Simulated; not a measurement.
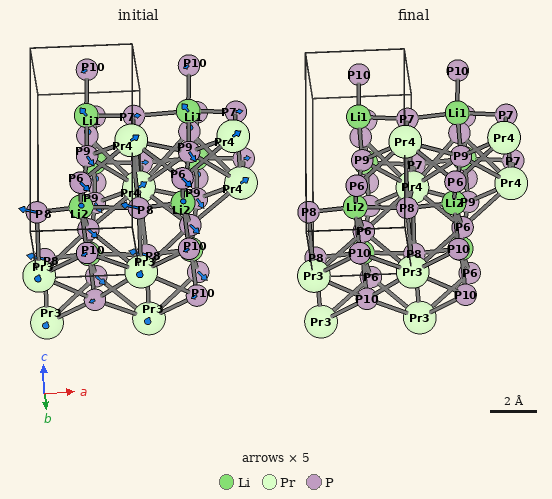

The structure of a crystal of LiPrP$_{3}$ (a generated structure, set up in P1) (coarse preliminary run) before (left) and after (right) a relaxation, at one scale. The blue arrows give the displacements (the part carried along by the change of the cell is left out), 5 times their true length.

Style: ball-and-stick. Shown: the cell of the calculation, repeated 2 × 2 × 1 with one cell outlined, from a free direction.

Level of theory: DFT PBE, scalar-relativistic, plane waves, PAW; 4f electrons in the core of a trivalent norm-conserving potential. Settings: plane-wave cutoff 660 eV; k-point mesh 6 × 6 × 4; occupations gaussian; smearing width 0.2 eV; no spin polarisation; cell and atoms relaxed; force threshold 0.025 eV/Å; at most 60 steps.

**What changed between the two?**

The run was cut off at its time limit before the relaxation converged, so the last structure is only a point on the way. Over 1 geometry step the energy falls by 93.6 meV per atom. The largest force component goes from 3.1 to 1.5 eV/Å. Pressure: 0.20 GPa at the start and 2.72 GPa at the end. The largest move relative to the cell is that of a P atom, 0.19 Å roughly along [−3 1 1]. Largest moves by element: P 0.19 Å, Pr 0.13 Å, Li 0.12 Å. The drawn cell changes as follows: a 4.541 → 4.400 Å (−3.1 %), b 4.630 → 4.594 Å (−0.8 %), c 9.125 → 8.929 Å (−2.1 %), α 89.7° → 88.7°, β 90.0° → 90.5°, γ 90.9° → 91.7°; the volume changes by −6.0 %. Near-neighbour distances that change, for instance: Li–P 2.591 → 2.339 Å, Li–P 2.472 → 2.279 Å, P–Pr 3.379 → 3.185 Å, P–Pr 3.266 → 3.082 Å. Among the angles between lasting bonds that change: Li–P–Pr 95.7° → 87.5°, P–Li–P 173.5° → 166.6°, Li–P–Pr 94.7° → 88.3°. The space group stays P1 (No. 1).

The PBE cell relaxation behind this (10 atoms in its input) was stopped at its time limit after 9.3 min of wall time on one thread of Intel Xeon at 2.5 GHz (Skylake/Cascade Lake), with a peak memory of 1 GiB. Launch command: `dft run input.yaml --threads 1 --pin off --max-ram 2560MiB --backend cpu --events-out ev --progress --plain --runs-dir out`. The host was shared, and the program was a development build.
